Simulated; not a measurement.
# A thicker film of AlAs (110) from two thinner ones

In a field along its normal an insulating film takes a dipole p. Written as a length, p/(ε₀AE), it should grow by 1 − 1/ε for each ångström added.

Set-up. Plane waves with PAW datasets (the program's set soft_2), PBE; zincblende films relaxed at a bulk in-plane lattice constant near the measured one, then held in weak fields of both signs with a dipole correction (A is the cell's area, E the outer field).

| run | distance between the outer atoms (Å) | p/(ε₀AE) (Å) |
| --- | --- | --- |
| 5 units | 8.632 | 9.956 |
| 8 units | 14.776 | 15.452 |
| 12 units | 22.933 | ? |

**Question.** What value belongs in the row marked “?”, and how far can the other rows tell?

Two rows fix a line: slope = (15.452 − 9.956) / (14.776 − 8.632) = 0.8945, intercept 2.2348. That slope means ε = 1/(1 − 0.8945) = 9.48. At 22.933 it gives 0.8945 × 22.933 + 2.2348 = 22.748 Å, beyond the rows fitted. Rounding of the rows alone allows about ±0.003 Å there; two rows can't show whether the line holds.

The run itself gives 22.754 Å: a miss of +0.006 Å, or 0.0 % of the value. The length is met to within 1 %, though ε is more sensitive than the length: the two thickest films give ε = 9.54.

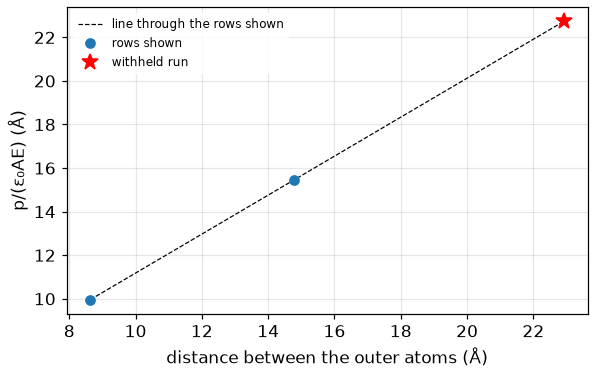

The fit and the withheld run.

**Limits.** This is the electronic response alone. A unit is one step of the cut along the normal (a plane, a pair of planes or a cell), and the layers relax along it, away from their bulk spacing where the functional's lattice constant differs from the one held.

Measured cost of this study's runs, whether or not they are used above (AlAs), all on 4 threads of Arm Neoverse V1, shared host:

| run | level | atoms | k-mesh | cutoff | runs | wall time |
| --- | --- | --- | --- | --- | --- | --- |
| relaxation of atoms | PBE | 10 | 8×6×1 | 420 eV | 3 | 51 s to 1.9 min each |
| SCF | PBE | 10 | 8×6×1 | 420 eV | 3 | 26 to 30 s each |
| relaxation of atoms | PBE | 16 | 8×6×1 | 420 eV | 1 | 4.4 min |
| SCF | PBE | 16 | 8×6×1 | 420 eV | 3 | 62 to 68 s each |
| relaxation of atoms | PBE | 24 | 8×6×1 | 420 eV | 3 | 4.3 to 9.2 min each |
| SCF and DOS | PBE | 24 | 8×6×1 | 420 eV | 1 | 2.3 min |
| SCF | PBE | 24 | 8×6×1 | 420 eV | 2 | 2.5 min each |
| SCF and bands | PBE | 2 | 10×10×10 | 420 eV | 1 | 2 s |
| align-bands (post-processing) | PBE | 24 | – | – | 2 | 0.07 to 0.09 s each |
| SCF | HSE06 | 2 | 6×6×6 | 420 eV | 1 | 6.1 s |
